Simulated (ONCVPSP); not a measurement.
# Pseudopotential generation for antimony: ONCV, PBE

Do these settings give a usable potential? It is generated, then checked for transferability, scattering, ghosts and hardness.

The numbers are computed with ONCVPSP 4.0.1.1 (patched build) (PBE, scalar-relativistic, spin-unpolarised reference atom).

**1. The atom and the settings**

Typed settings, in words:

| Property | Result |
| --- | --- |
| element | antimony (Sb, Z = 51) |
| type | optimised norm-conserving Vanderbilt (ONCV) |
| frozen core | [Kr] |
| valence charge | 15 |
| reference configuration | 4d10 5s2 5p3 |
| partial waves | 5s: rc 1.70 bohr, ncon 4, nbas 7, qcut 3.8 1/bohr, 2 projectors, debl 1.1 Ha; 5p: rc 2.25 bohr, ncon 4, nbas 8, qcut 3.7 1/bohr, 2 projectors, debl 0.3 Ha; 4d: rc 1.65 bohr, ncon 5, nbas 9, qcut 9.3 1/bohr, 2 projectors, debl 2.2 Ha |
| local potential | polynomial inside 1.35 bohr (lpopt 2, dvloc0 0 Ha) |
| core correction | polynomial model core, fcfact 0.65 |

An earlier all-electron run gives the scale for the radii.

All-electron outer shells of the reference configuration (PBE, scalar-relativistic, ld1.x):

| shell | level (eV) | outermost node (bohr) | outermost maximum (bohr) |
| --- | --- | --- | --- |
| 4s | -148.83 | 0.39 | 0.73 |
| 4p | -101.79 | 0.39 | 0.76 |
| 4d | -33.51 | 0.38 | 0.84 |
| 5s | -12.83 | 0.95 | 1.90 |
| 5p | -4.83 | 1.04 | 2.35 |

**2. Generation**

The input, Sb.dat:

```
# ATOM AND REFERENCE CONFIGURATION
# atsym  z   nc   nv     iexc    psfile
  Sb 51.00    8    3        4      upf
#
#   n    l    f
    1    0    2.00
    2    0    2.00
    2    1    6.00
    3    0    2.00
    3    1    6.00
    3    2   10.00
    4    0    2.00
    4    1    6.00
    4    2   10.00
    5    0    2.00
    5    1    3.00
#
# PSEUDOPOTENTIAL AND OPTIMIZATION
# lmax
    2
#
#   l,   rc,      ep,       ncon, nbas, qcut
    0    1.70    0.00    4    7    3.80
    1    2.25    0.00    4    8    3.70
    2    1.65    0.00    5    9    9.30
#
# LOCAL POTENTIAL
# lloc, lpopt,  rc(5),   dvloc0
    4    2    1.35    0.00
#
# VANDERBILT-KLEINMAN-BYLANDER PROJECTORs
# l, nproj, debl
    0    2    1.10
    1    2    0.30
    2    2    2.20
#
# MODEL CORE CHARGE
# icmod, fcfact, rcfact
    1    0.65    0.00
#
# LOG DERIVATIVE ANALYSIS
# epsh1, epsh2, depsh
   -3.00    5.00    0.02
#
# OUTPUT GRID
# rlmax, drl
    6.00    0.01
#
# TEST CONFIGURATIONS
# ncnf
    4
# nvcnf
#   n    l    f
    3
    4    2   10.00
    5    0    2.00
    5    1    2.00
#
    3
    4    2   10.00
    5    0    2.00
    5    1    1.00
#
    3
    4    2   10.00
    5    0    2.00
    5    1    0.00
#
    3
    4    2    9.00
    5    0    2.00
    5    1    4.00
#
```

On the command line:

```console
oncvpsp.x < Sb.dat > Sb.out
```

The output, Sb.out (without the consistency checks and plot data):

```text
ONCVPSP  (Optimized Norm-Conservinng Vanderbilt PSeudopotential)
scalar-relativistic version 4.0.1.1, modified

#   n    l    f        energy (Ha)
    1    0    2.00    -1.1137177E+03
    2    0    2.00    -1.6947481E+02
    2    1    6.00    -1.5214197E+02
    3    0    2.00    -3.3226150E+01
    3    1    6.00    -2.7576610E+01
    3    2   10.00    -1.8957814E+01
    4    0    2.00    -5.4695594E+00
    4    1    6.00    -3.7406078E+00
    4    2   10.00    -1.2313839E+00
    5    0    2.00    -4.7152657E-01
    5    1    3.00    -1.7742736E-01

Reference configufation results
  iterations    25
  all-electron total energy (Ha)   -6.48145081D+03

Begin loop to  construct optimized pseudo wave functions
and semi-local pseudopoentials for all angular momenta

   Wellstate for l =  0  n =  6
     eigenvalue =   0.6285
     asymptotic potential =   1.1285
     half-point radius =  3.9283

Calculating optimized projector #   1

 for l=   0

    Fraction of norm inside rc  0.255321
    Optimizing pswf for qcut=   3.81 a_B^-1,  ecut=   7.26 Ha
    Residual kinetic energy error=  9.11D-04 Ha

    Energy error per electron        Cutoff
         Ha          eV             Ha
         0.01000     0.27211        4.74
         0.00100     0.02721        7.56
         0.00010     0.00272       38.78
         0.00001     0.00027       55.26

Calculating optimized projector #   2

 for l=   0

    Fraction of norm inside rc  0.137978
    Optimizing pswf for qcut=   3.81 a_B^-1,  ecut=   7.26 Ha
    Residual kinetic energy error=  2.87D-03 Ha

    Energy error per electron        Cutoff
         Ha          eV             Ha
         0.01000     0.27211        6.05
         0.00100     0.02721        8.14
         0.00010     0.00272       10.10
         0.00001     0.00027       55.45

   Wellstate for l =  1  n =  6
     eigenvalue =   0.1226
     asymptotic potential =   0.6226
     half-point radius = 11.0810

Calculating optimized projector #   1

 for l=   1

    Fraction of norm inside rc  0.307939
    Optimizing pswf for qcut=   3.69 a_B^-1,  ecut=   6.82 Ha
    Residual kinetic energy error=  3.74D-04 Ha

    Energy error per electron        Cutoff
         Ha          eV             Ha
         0.01000     0.27211        1.78
         0.00100     0.02721        5.75
         0.00010     0.00272       14.04
         0.00001     0.00027       37.06

Calculating optimized projector #   2

 for l=   1

    Fraction of norm inside rc  0.084927
    Optimizing pswf for qcut=   3.69 a_B^-1,  ecut=   6.82 Ha
    Residual kinetic energy error=  1.54D-04 Ha

    Energy error per electron        Cutoff
         Ha          eV             Ha
         0.01000     0.27211        1.39
         0.00100     0.02721        4.79
         0.00010     0.00272        7.61
         0.00001     0.00027       36.96

   Wellstate for l =  2  n =  6
     eigenvalue =   0.9686
     asymptotic potential =   1.4686
     half-point radius =  5.1377

Calculating optimized projector #   1

 for l=   2

    Fraction of norm inside rc  0.916641
    Optimizing pswf for qcut=   9.29 a_B^-1,  ecut=  43.19 Ha
    Residual kinetic energy error=  2.25D-05 Ha

    Energy error per electron        Cutoff
         Ha          eV             Ha
         0.01000     0.27211       29.85
         0.00100     0.02721       35.67
         0.00010     0.00272       40.15
         0.00001     0.00027       57.21

Calculating optimized projector #   2

 for l=   2

    Fraction of norm inside rc  0.053768
    Optimizing pswf for qcut=   9.29 a_B^-1,  ecut=  43.19 Ha
    Residual kinetic energy error=  1.29D-05 Ha

    Energy error per electron        Cutoff
         Ha          eV             Ha
         0.01000     0.27211       24.95
         0.00100     0.02721       32.70
         0.00010     0.00272       38.48
         0.00001     0.00027       44.33

Construct Vanderbilt / Kleinmman-Bylander projectors

B matrix Hermiticity error, ll=   0
   1   2    7.9314E-05

  Orthonormal projector coefficients -1.9657E+01  2.9713E+00

B matrix Hermiticity error, ll=   1
   1   2    8.5977E-06

  Orthonormal projector coefficients  4.6558E+00  1.4108E+00

B matrix Hermiticity error, ll=   2
   1   2   -2.3489E-04

  Orthonormal projector coefficients -6.8064E+00 -1.8038E+00

Model core correction analysis
  based on d2Exc/dn_idn_j

d2excae - all-electron derivatives

   -2.369127D-02   -6.022314D-03   -2.527514D-03
   -6.350715D-03   -1.626963D-02   -8.446091D-03
   -2.885369D-03   -9.577280D-03   -5.304973D-03

d2excps - pseudofunction derivatives with no core correction

   -3.734248D-02   -7.185781D-03   -2.926013D-03
   -7.519720D-03   -1.720559D-02   -8.898097D-03
   -3.290023D-03   -1.004924D-02   -5.494121D-03

rms 2nd derivative error    4.603586E-03

Polynomial model core charge

d2excps - pseudofunction derivatives with core correction

   -2.430257D-02   -6.358549D-03   -2.642426D-03
   -6.686871D-03   -1.625055D-02   -8.493197D-03
   -3.000204D-03   -9.624366D-03   -5.300346D-03

rms 2nd derivative error    2.647763E-04

Pseudoatom total energy  -81.037101

Diagnostic tests using Vanderbilt-Kleinman-Bylander pseudopotentials
  1 or more projectors used as specified by nproj input data

   l    rcore       rmatch      e in        delta e   norm test  slope test

   0   1.7042250   1.7559690  -0.4715266  -0.0000009   1.0000600   1.0000396
run_diag: lschvkbbe ERROR   2   1   0  60  6.28473437E-01  5.15626093E-01
   0   1.7042250   1.7559690   0.6284734  -0.1128473   0.1159521   0.1376513

   1   2.2575222   2.3260655  -0.1774274  -0.0000001   1.0000258   0.9998810
   1   2.2575222   2.3260655   0.1225726   0.0000015   1.0000929   1.0000929

   2   1.6540058   1.7042250  -1.2313839  -0.0000055   1.0001839   1.0001960
   2   1.6540058   1.7042250   0.9686161   0.0000299   1.0002481   1.0002481

 Testing for bound ghosts
   n   l    E NL Schr. Eq   E Basis Diag.   E Cutoff

       0                      -14.814367     64.01  WARNING - GHOST(-)
   1   0       -0.471527       -0.464257     64.01

   2   1       -0.177427       -0.172015     59.03

   3   2       -1.231389       -1.231367    162.58

 Testing for highly-localized positive-energy ghosts
       l    <radius>/rc     E Basis Diag.   E Cutoff

Test configuration 0

   n   l     f        eae           eps        diff
   1   0  2.0000-1113.71769235
   2   0  2.0000 -169.47480926
   2   1  6.0000 -152.14197159
   3   0  2.0000  -33.22614957
   3   1  6.0000  -27.57660970
   3   2 10.0000  -18.95781436
   4   0  2.0000   -5.46955942
   4   1  6.0000   -3.74060781
   4   2 10.0000   -1.23138386   -1.23138933   -5.47D-06
   5   0  2.0000   -0.47152657   -0.47152749   -9.29D-07
   5   1  3.0000   -0.17742736   -0.17742744   -8.35D-08

    Total energies and differences
      AE_ref= -6.48145081D+03  AE_tst= -6.48145081D+03  dif=  0.00D+00
      PS_ref= -8.10371011D+01  PS_tst= -8.10371011D+01  dif= -7.67D-13
      PSP excitation error=  7.67D-13

Test configuration 1

   n   l     f        eae           eps        diff
   1   0  2.0000-1114.03413789
   2   0  2.0000 -169.78975401
   2   1  6.0000 -152.45709383
   3   0  2.0000  -33.54052377
   3   1  6.0000  -27.89099726
   3   2 10.0000  -19.27218047
   4   0  2.0000   -5.78291286
   4   1  6.0000   -4.05387737
   4   2 10.0000   -1.54373569   -1.54235865    1.38D-03
   5   0  2.0000   -0.75847059   -0.75848117   -1.06D-05
   5   1  2.0000   -0.44074538   -0.44078356   -3.82D-05

    Total energies and differences
      AE_ref= -6.48145081D+03  AE_tst= -6.48114516D+03  dif=  3.06D-01
      PS_ref= -8.10371011D+01  PS_tst= -8.07313572D+01  dif=  3.06D-01
      PSP excitation error= -9.01D-05

Test configuration 2

   n   l     f        eae           eps        diff
   1   0  2.0000-1114.40503870
   2   0  2.0000 -170.15759820
   2   1  6.0000 -152.82527887
   3   0  2.0000  -33.90719696
   3   1  6.0000  -28.25769439
   3   2 10.0000  -19.63884373
   4   0  2.0000   -6.14729266
   4   1  6.0000   -4.41798677
   4   2 10.0000   -1.90576267   -1.90208598    3.68D-03
   5   0  2.0000   -1.08105357   -1.08115560   -1.02D-04
   5   1  1.0000   -0.73798249   -0.73813490   -1.52D-04

    Total energies and differences
      AE_ref= -6.48145081D+03  AE_tst= -6.48055833D+03  dif=  8.92D-01
      PS_ref= -8.10371011D+01  PS_tst= -8.01442952D+01  dif=  8.93D-01
      PSP excitation error= -3.23D-04

Test configuration 3

   n   l     f        eae           eps        diff
   1   0  2.0000-1114.82081685
   2   0  2.0000 -170.56853830
   2   1  6.0000 -153.23674348
   3   0  2.0000  -34.31627465
   3   1  6.0000  -28.66680760
   3   2 10.0000  -20.04791085
   4   0  2.0000   -6.55256835
   4   1  6.0000   -4.82272418
   4   2 10.0000   -2.30697675   -2.30024368    6.73D-03
   5   0  2.0000   -1.42976855   -1.43015136   -3.83D-04

    Total energies and differences
      AE_ref= -6.48145081D+03  AE_tst= -6.47966114D+03  dif=  1.79D+00
      PS_ref= -8.10371011D+01  PS_tst= -7.92466035D+01  dif=  1.79D+00
      PSP excitation error= -8.30D-04

Test configuration 4

psatom: WARNING lschvkbb convergence error n,l,iter=   1   0  49
ea(ii),et,emin,emax -5.346392E-01 -5.387587E-01 -5.387587E-01 -5.387587E-01
run_config: WARNING for fully non-local PS atom, stg. 1
 WARNING no output for configuration 5
```

Run time: 5.7 s. Hardware: 1 thread of Neoverse-N1, shared host.

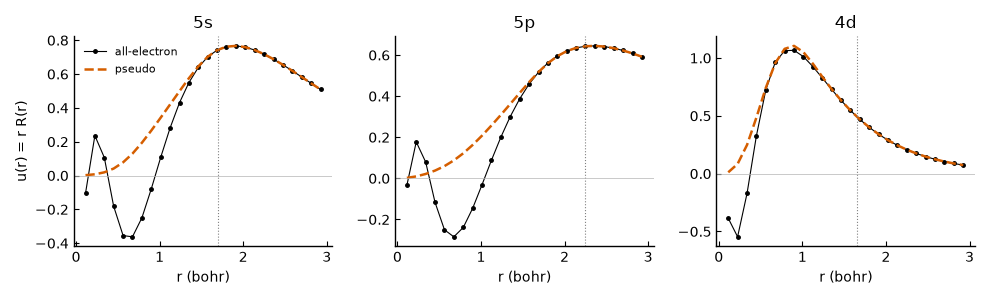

Bound waves of the atom and their pseudo partners (5s, 5p, 4d), with the matching radii dotted. The curves join 26 sampled radii, too few to resolve the innermost nodes.

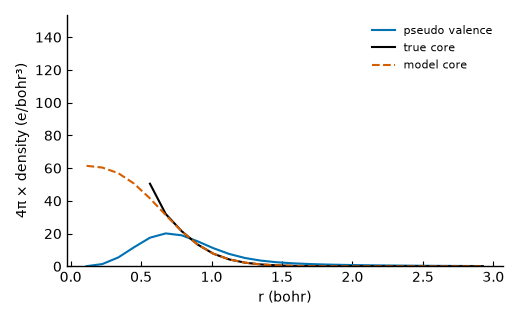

Valence density, true core and model core. The true core is left out near the nucleus, where the program caps it.

**3. Transferability, from the output's test configurations**

1 test gave no usable energy difference (4d9 5s2 5p4).

The tests as a table, with energies relative to 4d10 5s2 5p3.

| valence configuration | charge | ΔE all-electron (eV) | error AE − PS (meV) |
| --- | --- | --- | --- |
| 4d10 5s2 5p2 | +1 | 8.317 | -2.5 |
| 4d10 5s2 5p1 | +2 | 24.286 | -8.8 |
| 4d10 5s2 5p0 | +3 | 48.699 | -23 |

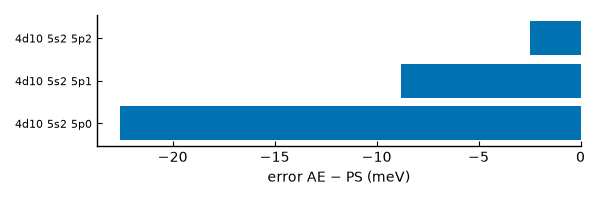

Error of the potential in each test configuration.

**4. Logarithmic derivatives**

Taken from the files of the generation run. The phase is arctan(r·R′/R) of the radial function R, unwrapped, with energies in Ha. A pole is an energy at which the radial function vanishes at the test radius. The pseudo phase is shifted by a multiple of π to meet the all-electron one at the reference energy. Levels narrower than the energy grid can be missing from the poles. The last column is the largest difference on the grid between −0.5 and +0.5 Ha.

| channel | radius (bohr) | reference (Ha) | poles AE | poles PS | window around the reference with phases within 0.05 rad (Ha) | largest difference near zero (rad) |
| --- | --- | --- | --- | --- | --- | --- |
| s | 1.72 | -0.47 | 3.25 | 3.08 | below 4.0 | 0.000 |
| p | 2.28 | -0.18 | 1.40 | 1.38, 3.33 | below 2.3 | 0.000 |
| d | 1.67 | -1.23 | -0.80 | -0.80 | the whole range | 0.000 |

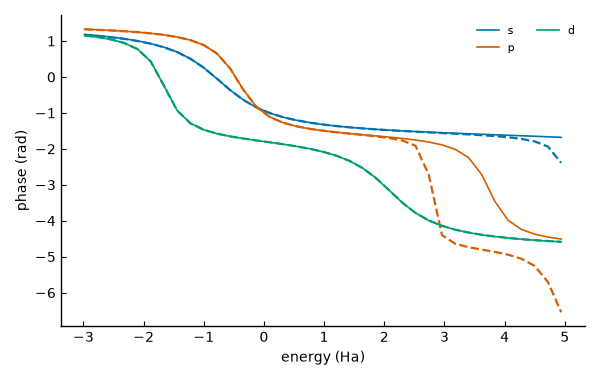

Phases by channel: all-electron solid, pseudo dashed.

**5. Plane-wave cutoff and ghosts**

Read off the output, the cutoffs (Ha) at which the residual kinetic energy of the hardest occupied pseudo-wave falls to 1 and 0.1 mHa per electron: 36 Ha and 40 Ha.

The program's own ghost test: GHOST(-) flagged for s at -403.1 eV; no localised positive-energy state flagged.

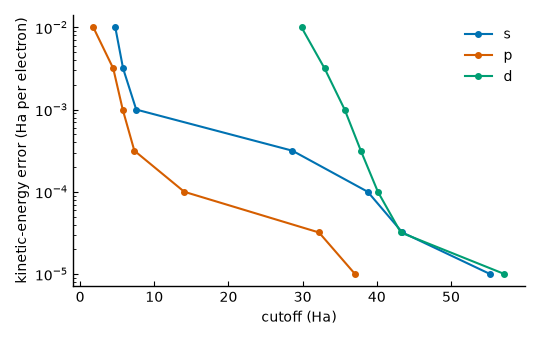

Convergence profile of the first projector's wave in each channel.

**6. Results**

```
                                                quantity                                        value
  cutoffs for 1 and 0.1 mHa per electron, occupied waves                              36 Ha and 40 Ha
                                            bound ghosts                              s at -403.12 eV
                                          GHOST(+) flags                           none at low energy
                            largest test error (AE − PS)  -23 meV, for 4d10 5s2 5p0 (1 test unsolved)
largest phase difference near zero energy, channels read                                    0.000 rad
 rms error of d²Exc/dn², without and with the model core                            4.60 and 0.26 mHa
```

In words: A bound ghost (s) makes it unfit for use: electrons can fall into a state that the atom doesn't have. The worst unpolarised test, 4d10 5s2 5p0, is off by 23 meV on 48.7 eV; by total energies transferability rates as good where solved. Atomic tests can pass in spite of a ghost, since they solve only for the levels asked. Of the tests 1 gave no usable energy difference, which is a warning in itself. The potential is hard: the looser tolerance needs 36 Ha. At the looser tolerance the 4d wave is the slowest; 5s needs 8 Ha. Near zero energy the phases of the channels with partial waves agree within 0.001 rad. All of this concerns the isolated atom, not yet a solid.
